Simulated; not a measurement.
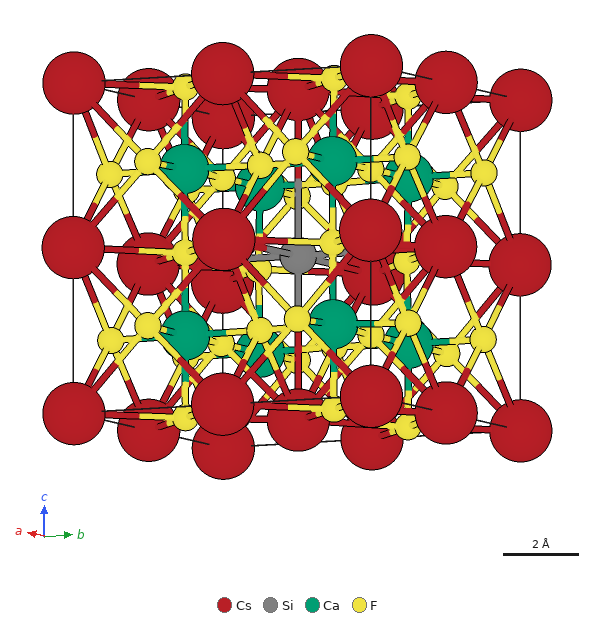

The structure as given in the input (ball-and-stick view of the cell of the calculation, seen at an oblique angle).

**Geometry relaxation, with input and output: Cs$_{7}$Ca$_{8}$SiF$_{23}$ (part 1 of 2)**

System: Cs$_{7}$Ca$_{8}$SiF$_{23}$ (defect cell, 39 atoms in the cell).
Method: DFT, PBEsol, PAW, plane waves.

### Input
```yaml
crystal:
  lattice:
    - [8.988828, 0.000000, 0.000000]
    - [0.000000, 8.988828, 0.000000]
    - [0.000000, 0.000000, 8.988828]
  atoms:
    - { symbol: Cs, position: [0.997306, 0.000506, 0.998301] }
    - { symbol: Cs, position: [0.003103, 0.000821, 0.499957] }
    - { symbol: Cs, position: [0.999043, 0.501278, 0.000408] }
    - { symbol: Cs, position: [0.002624, 0.506985, 0.498291] }
    - { symbol: Cs, position: [0.497909, 0.000969, 0.000102] }
    - { symbol: Cs, position: [0.501993, 0.001321, 0.502636] }
    - { symbol: Cs, position: [0.502483, 0.506127, 0.004107] }
    - { symbol: Si, position: [0.497472, 0.503459, 0.501811] }
    - { symbol: Ca, position: [0.252108, 0.251836, 0.247316] }
    - { symbol: Ca, position: [0.254784, 0.253067, 0.749919] }
    - { symbol: Ca, position: [0.249960, 0.750312, 0.248450] }
    - { symbol: Ca, position: [0.250585, 0.751210, 0.751499] }
    - { symbol: Ca, position: [0.748718, 0.249594, 0.247901] }
    - { symbol: Ca, position: [0.750799, 0.247347, 0.751143] }
    - { symbol: Ca, position: [0.749338, 0.747119, 0.255573] }
    - { symbol: Ca, position: [0.756344, 0.748078, 0.748173] }
    - { symbol: F, position: [0.247132, 0.244455, 0.500779] }
    - { symbol: F, position: [0.251799, 0.748975, 0.997172] }
    - { symbol: F, position: [0.249404, 0.743413, 0.499280] }
    - { symbol: F, position: [0.752064, 0.252298, 0.998557] }
    - { symbol: F, position: [0.752235, 0.251511, 0.497072] }
    - { symbol: F, position: [0.750545, 0.751133, 0.998595] }
    - { symbol: F, position: [0.751244, 0.746802, 0.501956] }
    - { symbol: F, position: [0.993245, 0.246902, 0.251895] }
    - { symbol: F, position: [0.998900, 0.249438, 0.747387] }
    - { symbol: F, position: [0.995987, 0.750877, 0.245398] }
    - { symbol: F, position: [0.000502, 0.747408, 0.750972] }
    - { symbol: F, position: [0.503499, 0.247433, 0.249454] }
    - { symbol: F, position: [0.499484, 0.249023, 0.750448] }
    - { symbol: F, position: [0.501587, 0.750313, 0.248258] }
    - { symbol: F, position: [0.502765, 0.749988, 0.750817] }
    - { symbol: F, position: [0.250492, 0.001139, 0.248128] }
    - { symbol: F, position: [0.250176, 0.003762, 0.752046] }
    - { symbol: F, position: [0.252347, 0.502162, 0.251975] }
    - { symbol: F, position: [0.248765, 0.499630, 0.747273] }
    - { symbol: F, position: [0.749419, 0.999807, 0.245459] }
    - { symbol: F, position: [0.753034, 0.998136, 0.747693] }
    - { symbol: F, position: [0.746902, 0.499586, 0.250011] }
    - { symbol: F, position: [0.749903, 0.503186, 0.749051] }
  symmetry: { detect: false }
kpoints:
  mp_grid: { grid: [1, 1, 1], shift: [0.25, 0.25, 0.25] }
hamiltonian:
  xc: pbesol
scf:
  occupations: { method: fermi_dirac, width: 0.01 }
relax:
  f_tol: 0.03
  max_steps: 80
  escape_saddle: false
  adjacent_minimum: "off"
output:
  forces: true
  eigenvalues: true
  populations: true
  write_density: true
  write_potential: true
  elf: true
  volumetric_format: npy
```

Run on 8 threads of Intel Xeon, 14 GiB of memory available, shared host.

Launch command:
```bash
dft run in.yaml --threads 8 --pin off --max-ram 13300MiB --runs-dir r --events-out ev --progress --plain
```

### What the program printed
```
Pseudopotentials: kind: paw
Functional definition: PBEsol
  exchange = pbesol_x
  correlation = pbesol_c
Crystal: 39 atoms, lattice volume = 726.289 Å³
Basis set: ecut = 420 eV, 14147 PW (Γ), exchange–correlation on 128×128×128 points (8 copies of the dense FFT grid, shifted against one another)
Bands: 193, of which v1, the nominal top of the filled ones, is band 154 counted from 1 (153 counted from 0)
Symmetry: 1 space group operations
k-points: 1
Non-local potential: Cs, projectors of the file, l = 0: 3, l = 1: 2, l = 2: 2, l = 3: 2
Non-local potential: Si, projectors of the file, l = 0: 2, l = 1: 2, l = 2: 2
Non-local potential: Ca, projectors of the file, l = 0: 3, l = 1: 2, l = 2: 2
Non-local potential: F, projectors of the file, l = 0: 2, l = 1: 2, l = 2: 1
PAW form: soft (Blöchl's): semilocal exchange-correlation on the pseudo side does not see the compensation charge
PAW frozen core: Cs, regenerated for the run's functional, and the local potential with it (the file was generated under x = pbe(κ = 0.804, μ = 0.2195149727645171), c = pbe(β = 0.06672455060314922))
PAW frozen core: Si, regenerated for the run's functional, and the local potential with it (the file was generated under x = pbe(κ = 0.804, μ = 0.2195149727645171), c = pbe(β = 0.06672455060314922))
PAW frozen core: Ca, regenerated for the run's functional, and the local potential with it (the file was generated under x = pbe(κ = 0.804, μ = 0.2195149727645171), c = pbe(β = 0.06672455060314922))
PAW frozen core: F, regenerated for the run's functional, and the local potential with it (the file was generated under x = pbe(κ = 0.804, μ = 0.2195149727645171), c = pbe(β = 0.06672455060314922))
PAW one-centre angular grid: Cs, 194 points (default); XC on 64 Gauss nodes
PAW one-centre angular grid: Si, 110 points (default); XC on 64 Gauss nodes
PAW one-centre angular grid: Ca, 110 points (default); XC on 64 Gauss nodes
PAW one-centre angular grid: F, 110 points (default); XC on 64 Gauss nodes
Initial density: superposition of atomic densities (neutral atoms: chi_scale 0, normalization atom), corrected by the library's trained network
Initial wavefunctions: pseudopotential atomic-orbital guess
Functional: x = pbesol(κ = 0.804, μ = 0.12345679012345678), c = pbesol(β = 0.046)
SCF iter   1: F=—  HF=-72543.555861 eV  |F-HF|=—  |Δ(HF+E_count)|=         —  Δρ=1.49e-2  dr2=1.66e0  ethr=1.77e-3  ⟨swp⟩=9.0  Hψ=938  notcnv=0  defer=17
preconditioner: auto → LDOS  [insulator: Δε(μ)=0.063 eV  Ē_g=10.034 eV  σ=0.010 eV  W_gap=0.92  n_scr=170 (ndim 8)  ℏωp=18.7 eV  f_vac=0.017  D(μ)=15.63/eV (n_scr^D=80)  ε∞_Penn≈4.5  β→1.0]
SCF iter   2: F=—  HF=-72544.093726 eV  |F-HF|=—  |Δ(HF+E_count)|=   5.38e-1  Δρ=2.55e-2  dr2=4.66e0  ethr=5.40e-4  ⟨swp⟩=3.0  Hψ=382  notcnv=0  defer=27  recentre
SCF iter   3: F=—  HF=-72543.342469 eV  |F-HF|=—  |Δ(HF+E_count)|=   7.51e-1  Δρ=6.22e-3  dr2=5.53e-1  ethr=5.40e-4  ⟨swp⟩=4.0  Hψ=328  notcnv=0  defer=27
SCF iter   4: F=—  HF=-72543.309103 eV  |F-HF|=—  |Δ(HF+E_count)|=   3.34e-2  Δρ=3.73e-3  dr2=1.59e-1  ethr=1.80e-4  ⟨swp⟩=2.0  Hψ=223  notcnv=0  defer=28
SCF iter   5: F=—  HF=-72543.309615 eV  |F-HF|=—  |Δ(HF+E_count)|=   5.12e-4  Δρ=2.82e-3  dr2=1.07e-1  ethr=5.16e-5  ⟨swp⟩=1.0  Hψ=165  notcnv=0  defer=28
SCF iter   6: F=—  HF=-72543.306937 eV  |F-HF|=—  |Δ(HF+E_count)|=   2.68e-3  Δρ=2.41e-3  dr2=8.70e-2  ethr=3.46e-5  ⟨swp⟩=1.0  Hψ=165  notcnv=0  defer=28
SCF iter   7: F=—  HF=-72543.303817 eV  |F-HF|=—  |Δ(HF+E_count)|=   3.12e-3  Δρ=2.07e-3  dr2=6.40e-2  ethr=2.82e-5  ⟨swp⟩=1.0  Hψ=165  notcnv=0  defer=28
SCF iter   8: F=—  HF=-72543.305820 eV  |F-HF|=—  |Δ(HF+E_count)|=   2.00e-3  Δρ=4.16e-3  dr2=2.02e-1  ethr=2.08e-5  ⟨swp⟩=2.0  Hψ=245  notcnv=0  defer=28  recentre
SCF iter   9: F=—  HF=-72543.297546 eV  |F-HF|=—  |Δ(HF+E_count)|=   8.27e-3  Δρ=1.41e-3  dr2=3.49e-2  ethr=2.08e-5  ⟨swp⟩=2.0  Hψ=239  notcnv=0  defer=28
SCF iter  10: F=—  HF=-72543.294858 eV  |F-HF|=—  |Δ(HF+E_count)|=   2.69e-3  Δρ=1.70e-3  dr2=4.14e-2  ethr=1.13e-5  ⟨swp⟩=3.0  Hψ=248  notcnv=0  defer=28
SCF iter  11: F=—  HF=-72543.293266 eV  |F-HF|=—  |Δ(HF+E_count)|=   1.59e-3  Δρ=1.38e-3  dr2=2.72e-2  ethr=1.13e-5  ⟨swp⟩=2.0  Hψ=247  notcnv=0  defer=28
SCF iter  12: F=—  HF=-72543.292026 eV  |F-HF|=—  |Δ(HF+E_count)|=   1.24e-3  Δρ=8.73e-4  dr2=1.97e-2  ethr=8.84e-6  ⟨swp⟩=2.0  Hψ=247  notcnv=0  defer=28
SCF iter  13: F=—  HF=-72543.288926 eV  |F-HF|=—  |Δ(HF+E_count)|=   3.10e-3  Δρ=8.64e-4  dr2=1.37e-2  ethr=6.39e-6  ⟨swp⟩=3.0  Hψ=224  notcnv=0  defer=27
SCF iter  14: F=—  HF=-72543.288290 eV  |F-HF|=—  |Δ(HF+E_count)|=   6.37e-4  Δρ=6.56e-4  dr2=3.95e-3  ethr=4.45e-6  ⟨swp⟩=2.0  Hψ=179  notcnv=0  defer=27
SCF iter  15: F=—  HF=-72543.288205 eV  |F-HF|=—  |Δ(HF+E_count)|=   8.43e-5  Δρ=3.42e-4  dr2=1.05e-3  ethr=1.28e-6  ⟨swp⟩=2.0  Hψ=248  notcnv=0  defer=27
SCF iter  16: F=—  HF=-72543.288421 eV  |F-HF|=—  |Δ(HF+E_count)|=   2.15e-4  Δρ=3.47e-4  dr2=1.11e-3  ethr=3.40e-7  ⟨swp⟩=2.0  Hψ=194  notcnv=0  defer=27
SCF iter  17: F=—  HF=-72543.288529 eV  |F-HF|=—  |Δ(HF+E_count)|=   1.08e-4  Δρ=2.31e-4  dr2=4.62e-4  ethr=3.40e-7  ⟨swp⟩=2.0  Hψ=237  notcnv=0  defer=27
SCF iter  18: F=—  HF=-72543.288752 eV  |F-HF|=—  |Δ(HF+E_count)|=   2.24e-4  Δρ=2.20e-4  dr2=4.69e-4  ethr=1.50e-7  ⟨swp⟩=2.0  Hψ=263  notcnv=0  defer=27
SCF iter  19: F=—  HF=-72543.288796 eV  |F-HF|=—  |Δ(HF+E_count)|=   4.34e-5  Δρ=1.04e-4  dr2=1.15e-4  ethr=1.50e-7  ⟨swp⟩=2.0  Hψ=167  notcnv=0  defer=27
SCF iter  20: F=—  HF=-72543.288812 eV  |F-HF|=—  |Δ(HF+E_count)|=   1.61e-5  Δρ=7.06e-5  dr2=6.79e-5  ethr=3.72e-8  ⟨swp⟩=2.0  Hψ=167  notcnv=0  defer=27
relax step   1: F+E_penalty+E_count = -72543.28883067 eV  Δ(F+E_penalty+E_count) = +0.000e0 eV  max|allowed force component| = 1.358e0 eV/Å  Δτ_max = 0.0000 Å  (27 SCF iters, dr2 threshold 2.25e-5 eV, accepted)
Initial density: handed on by an earlier stage of this run
Initial wavefunctions: those handed on with the density
preconditioner: auto → LDOS  [insulator: Δε(μ)=0.084 eV  Ē_g=14.069 eV  σ=0.010 eV  W_gap=0.97  n_scr=170 (ndim 8)  ℏωp=21.6 eV  f_vac=0.020  D(μ)=6.61/eV (n_scr^D=26)  ε∞_Penn≈3.4  β→1.0]
preconditioner: auto → Resta (q_TF=auto, 2.365 Å⁻¹)  ε∞=4.4  [insulator: Δε(μ)=0.244 eV  Ē_g=10.122 eV  σ=0.010 eV  W_gap=1.00  n_scr=170 (ndim 8)  ℏωp=18.7 eV  f_vac=0.036  D(μ)=0.00/eV (n_scr^D=0)  ε∞_Penn≈4.4  β→0.5]
relax step   2: F+E_penalty+E_count = -72544.08689296 eV  Δ(F+E_penalty+E_count) = -7.981e-1 eV  max|allowed force component| = 7.892e-1 eV/Å  Δτ_max = 0.1954 Å  (18 SCF iters, dr2 threshold 1.00e-4 eV, accepted)
preconditioner: auto → Resta (q_TF=auto, 2.365 Å⁻¹)  ε∞=3.1  [insulator: Δε(μ)=0.205 eV  Ē_g=16.104 eV  σ=0.010 eV  W_gap=1.00  n_scr=170 (ndim 8)  ℏωp=23.5 eV  f_vac=0.035  D(μ)=0.01/eV (n_scr^D=0)  ε∞_Penn≈3.1]
preconditioner: auto → LDOS  [insulator: Δε(μ)=0.035 eV  Ē_g=16.106 eV  σ=0.010 eV  W_gap=0.71  n_scr=170 (ndim 8)  ℏωp=23.5 eV  f_vac=0.035  D(μ)=50.04/eV (n_scr^D=514)  ε∞_Penn≈3.1  β→1.0]
relax step   3: F+E_penalty+E_count = -72544.30909984 eV  Δ(F+E_penalty+E_count) = -2.222e-1 eV  max|allowed force component| = 6.552e-1 eV/Å  Δτ_max = 0.1936 Å  (21 SCF iters, dr2 threshold 3.89e-5 eV, accepted)
preconditioner: auto → LDOS  [insulator: Δε(μ)=0.039 eV  Ē_g=10.247 eV  σ=0.010 eV  W_gap=0.75  n_scr=170 (ndim 8)  ℏωp=18.7 eV  f_vac=0.034  D(μ)=43.58/eV (n_scr^D=460)  ε∞_Penn≈4.3  β→1.0]
relax step   4: F+E_penalty+E_count = -72544.50615274 eV  Δ(F+E_penalty+E_count) = -1.971e-1 eV  max|allowed force component| = 1.503e-1 eV/Å  Δτ_max = 0.0840 Å  (14 SCF iters, dr2 threshold 1.00e-4 eV, accepted)
preconditioner: auto → LDOS  [insulator: Δε(μ)=0.094 eV  Ē_g=10.278 eV  σ=0.010 eV  W_gap=0.98  n_scr=170 (ndim 8)  ℏωp=18.7 eV  f_vac=0.034  D(μ)=3.63/eV (n_scr^D=6)  ε∞_Penn≈4.3  β→1.0]
preconditioner: auto → Resta (q_TF=auto, 2.365 Å⁻¹)  ε∞=3.3  [insulator: Δε(μ)=0.247 eV  Ē_g=14.103 eV  σ=0.010 eV  W_gap=1.00  n_scr=170 (ndim 8)  ℏωp=21.6 eV  f_vac=0.033  D(μ)=0.00/eV (n_scr^D=0)  ε∞_Penn≈3.3  β→0.5]
relax step   5: F+E_penalty+E_count = -72544.57170645 eV  Δ(F+E_penalty+E_count) = -6.555e-2 eV  max|allowed force component| = 1.310e-1 eV/Å  Δτ_max = 0.1079 Å  (11 SCF iters, dr2 threshold 1.41e-6 eV, accepted)
preconditioner: auto → Resta (q_TF=auto, 2.365 Å⁻¹)  ε∞=3.4  [insulator: Δε(μ)=0.149 eV  Ē_g=13.876 eV  σ=0.010 eV  W_gap=1.00  n_scr=170 (ndim 8)  ℏωp=21.4 eV  f_vac=0.036  D(μ)=0.23/eV (n_scr^D=0)  ε∞_Penn≈3.4]
preconditioner: auto → LDOS  [insulator: Δε(μ)=0.026 eV  Ē_g=10.259 eV  σ=0.010 eV  W_gap=0.57  n_scr=170 (ndim 8)  ℏωp=18.7 eV  f_vac=0.036  D(μ)=68.01/eV (n_scr^D=846)  ε∞_Penn≈4.3  β→1.0]
relax step   6: F+E_penalty+E_count = -72544.67513922 eV  Δ(F+E_penalty+E_count) = -1.034e-1 eV  max|allowed force component| = 2.581e-1 eV/Å  Δτ_max = 0.1921 Å  (19 SCF iters, dr2 threshold 1.07e-6 eV, accepted)
preconditioner: auto → Resta (q_TF=auto, 2.365 Å⁻¹)  ε∞=3.4  [insulator: Δε(μ)=0.110 eV  Ē_g=14.096 eV  σ=0.010 eV  W_gap=0.99  n_scr=170 (ndim 8)  ℏωp=21.6 eV  f_vac=0.041  D(μ)=1.63/eV (n_scr^D=0)  ε∞_Penn≈3.4]
preconditioner: auto → LDOS  [insulator: Δε(μ)=0.050 eV  Ē_g=10.290 eV  σ=0.010 eV  W_gap=0.85  n_scr=170 (ndim 8)  ℏωp=18.7 eV  f_vac=0.041  D(μ)=28.59/eV (n_scr^D=250)  ε∞_Penn≈4.3  β→1.0]
relax step   7: F+E_penalty+E_count = -72544.81714960 eV  Δ(F+E_penalty+E_count) = -1.420e-1 eV  max|allowed force component| = 4.448e-1 eV/Å  Δτ_max = 0.1931 Å  (14 SCF iters, dr2 threshold 5.06e-5 eV, accepted)
preconditioner: auto → Resta (q_TF=auto, 2.365 Å⁻¹)  ε∞=3.4  [insulator: Δε(μ)=0.124 eV  Ē_g=13.926 eV  σ=0.010 eV  W_gap=1.00  n_scr=170 (ndim 8)  ℏωp=21.4 eV  f_vac=0.044  D(μ)=0.80/eV (n_scr^D=0)  ε∞_Penn≈3.4]
preconditioner: auto → LDOS  [insulator: Δε(μ)=0.087 eV  Ē_g=10.320 eV  σ=0.010 eV  W_gap=0.97  n_scr=170 (ndim 8)  ℏωp=18.7 eV  f_vac=0.044  D(μ)=5.10/eV (n_scr^D=18)  ε∞_Penn≈4.3  β→1.0]
relax step   8: F+E_penalty+E_count = -72544.93340144 eV  Δ(F+E_penalty+E_count) = -1.163e-1 eV  max|allowed force component| = 5.241e-1 eV/Å  Δτ_max = 0.1032 Å  (11 SCF iters, dr2 threshold 1.00e-4 eV, accepted)
preconditioner: auto → Resta (q_TF=auto, 2.365 Å⁻¹)  ε∞=4.3  [insulator: Δε(μ)=0.227 eV  Ē_g=10.343 eV  σ=0.010 eV  W_gap=1.00  n_scr=170 (ndim 8)  ℏωp=18.7 eV  f_vac=0.050  D(μ)=0.00/eV (n_scr^D=0)  ε∞_Penn≈4.3]
relax step   9: F+E_penalty+E_count = -72545.12455956 eV  Δ(F+E_penalty+E_count) = -1.912e-1 eV  max|allowed force component| = 3.250e-1 eV/Å  Δτ_max = 0.1951 Å  (7 SCF iters, dr2 threshold 1.00e-4 eV, accepted)
preconditioner: auto → Resta (q_TF=auto, 2.365 Å⁻¹)  ε∞=4.3  [insulator: Δε(μ)=0.449 eV  Ē_g=10.355 eV  σ=0.010 eV  W_gap=1.00  n_scr=170 (ndim 8)  ℏωp=18.7 eV  f_vac=0.053  D(μ)=0.00/eV (n_scr^D=0)  ε∞_Penn≈4.3]
relax step  10: F+E_penalty+E_count = -72545.23712214 eV  Δ(F+E_penalty+E_count) = -1.126e-1 eV  max|allowed force component| = 2.914e-1 eV/Å  Δτ_max = 0.1949 Å  (6 SCF iters, dr2 threshold 4.06e-5 eV, accepted)
preconditioner: auto → Resta (q_TF=auto, 2.365 Å⁻¹)  ε∞=4.2  [insulator: Δε(μ)=0.929 eV  Ē_g=10.379 eV  σ=0.010 eV  W_gap=1.00  n_scr=170 (ndim 8)  ℏωp=18.7 eV  f_vac=0.056  D(μ)=0.00/eV (n_scr^D=0)  ε∞_Penn≈4.2]
relax step  11: F+E_penalty+E_count = -72545.36661152 eV  Δ(F+E_penalty+E_count) = -1.295e-1 eV  max|allowed force component| = 2.553e-1 eV/Å  Δτ_max = 0.1921 Å  (6 SCF iters, dr2 threshold 3.27e-5 eV, accepted)
preconditioner: auto → Resta (q_TF=auto, 2.365 Å⁻¹)  ε∞=4.2  [insulator: Δε(μ)=1.458 eV  Ē_g=10.411 eV  σ=0.010 eV  W_gap=1.00  n_scr=170 (ndim 8)  ℏωp=18.7 eV  f_vac=0.059  D(μ)=0.00/eV (n_scr^D=0)  ε∞_Penn≈4.2]
relax step  12: F+E_penalty+E_count = -72545.47855715 eV  Δ(F+E_penalty+E_count) = -1.119e-1 eV  max|allowed force component| = 4.608e-1 eV/Å  Δτ_max = 0.1951 Å  (7 SCF iters, dr2 threshold 5.00e-5 eV, accepted)
preconditioner: auto → Resta (q_TF=auto, 2.365 Å⁻¹)  ε∞=4.2  [insulator: Δε(μ)=1.392 eV  Ē_g=10.410 eV  σ=0.010 eV  W_gap=1.00  n_scr=170 (ndim 8)  ℏωp=18.7 eV  f_vac=0.059  D(μ)=0.00/eV (n_scr^D=0)  ε∞_Penn≈4.2]
relax step  13: F+E_penalty+E_count = -72545.57622279 eV  Δ(F+E_penalty+E_count) = -9.767e-2 eV  max|allowed force component| = 1.790e-1 eV/Å  Δτ_max = 0.2000 Å  (6 SCF iters, dr2 threshold 1.00e-4 eV, accepted)
preconditioner: auto → Resta (q_TF=auto, 2.365 Å⁻¹)  ε∞=4.2  [insulator: Δε(μ)=1.364 eV  Ē_g=10.395 eV  σ=0.010 eV  W_gap=1.00  n_scr=170 (ndim 8)  ℏωp=18.7 eV  f_vac=0.059  D(μ)=0.00/eV (n_scr^D=0)  ε∞_Penn≈4.2]
relax step  14: F+E_penalty+E_count = -72545.60883224 eV  Δ(F+E_penalty+E_count) = -3.261e-2 eV  max|allowed force component| = 1.216e-1 eV/Å  Δτ_max = 0.1946 Å  (7 SCF iters, dr2 threshold 4.84e-6 eV, accepted)
preconditioner: auto → Resta (q_TF=auto, 2.365 Å⁻¹)  ε∞=4.2  [insulator: Δε(μ)=1.402 eV  Ē_g=10.402 eV  σ=0.010 eV  W_gap=1.00  n_scr=170 (ndim 8)  ℏωp=18.7 eV  f_vac=0.062  D(μ)=0.00/eV (n_scr^D=0)  ε∞_Penn≈4.2]
```

Cost: the PBEsol relaxation behind this (39 atoms in its input) took 84 s on 8 threads of Intel Xeon 6975P-C. The machine was shared, and the program was a development build.
